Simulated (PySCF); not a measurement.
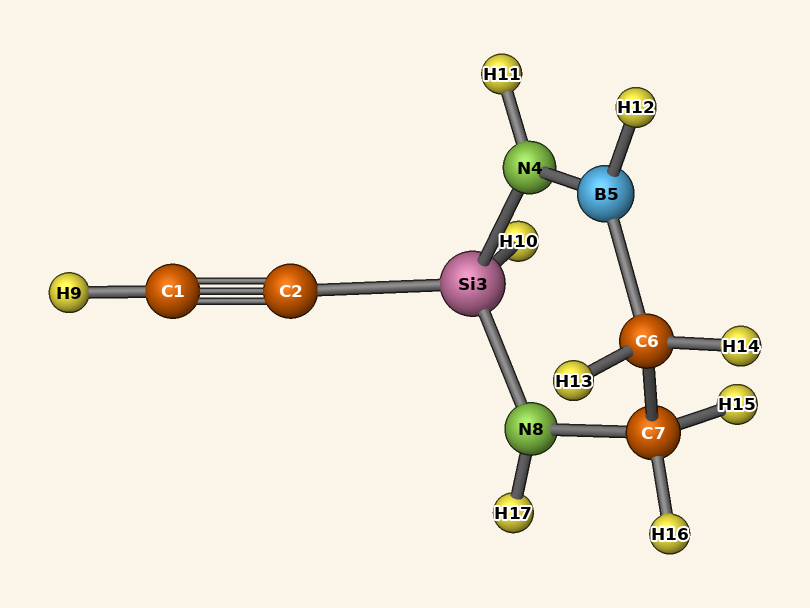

The questions are on ESP-fitted charges. The geometry was computed by an optimisation with GFN2-xTB. No frequency run is at hand to confirm it as a minimum. Level of theory: PBE0/pcSseg-1, gas phase (PySCF 2.14.0).

Give the ESP-fitted charges atom by atom.

```json
{"atom": "C1", "value (e)": "−0.27"}
{"atom": "C2", "value (e)": "−0.28"}
{"atom": "Si3", "value (e)": "0.87"}
{"atom": "N4", "value (e)": "−0.67"}
{"atom": "B5", "value (e)": "0.37"}
{"atom": "C6", "value (e)": "−0.19"}
{"atom": "C7", "value (e)": "0.13"}
{"atom": "N8", "value (e)": "−0.72"}
{"atom": "H9", "value (e)": "0.28"}
{"atom": "H10", "value (e)": "−0.17"}
{"atom": "H11", "value (e)": "0.32"}
{"atom": "H12", "value (e)": "−0.16"}
{"atom": "H13", "value (e)": "0.07"}
{"atom": "H14", "value (e)": "0.03"}
{"atom": "H15", "value (e)": "0.01"}
{"atom": "H16", "value (e)": "0.05"}
{"atom": "H17", "value (e)": "0.33"}
```

The geometry is semi-empirical. Around B, Si such bond lengths and angles can be off by a tenth of an ångström or more and by several degrees, and values that hang on the shape move with them.

Run time: the PBE0/pcSseg-1 NMR shielding run behind this (17 atoms in its input) needed 70 s of wall time on one thread of Arm Neoverse N1, with a peak memory of 0.89 GiB. The host was shared with other jobs.
